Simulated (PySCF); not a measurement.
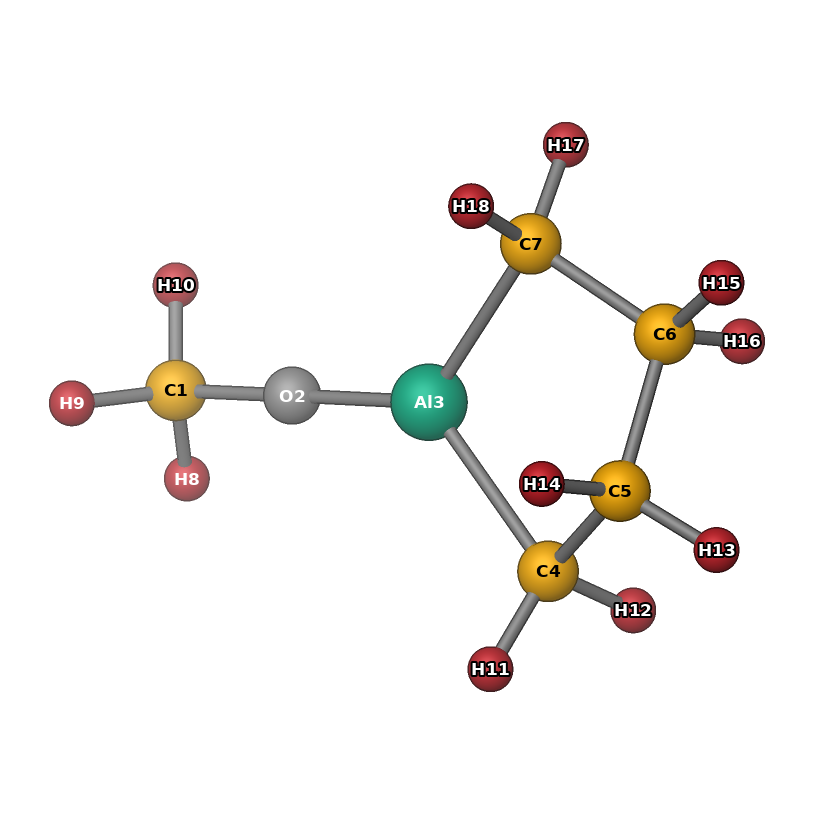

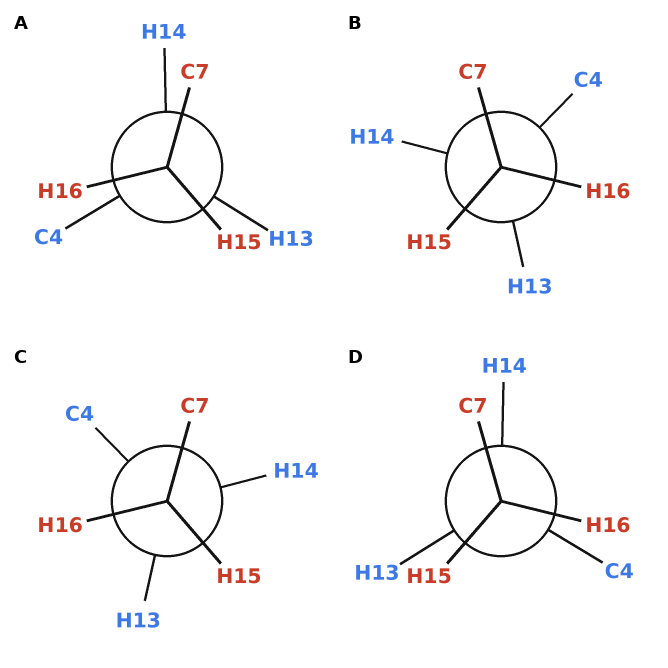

Distant atoms are faded towards the background colour. Bonds that would overlap in a projection are set slightly apart. The geometry was computed by an optimisation with GFN2-xTB. No frequency run is at hand to confirm it as a minimum.

Which Newman projection shows the view along C6–C5, with C6 in front?

B. The torsion angle C7–C6–C5–C4 is 60°, synclinal (gauche).

Timing: the TDDFT CAM-B3LYP/def2-SVPD run behind this (18 atoms in its input) took 93 s on one thread of Arm Neoverse N1, with a peak memory of 1 GiB. The host was shared with other jobs, which can slow a run.
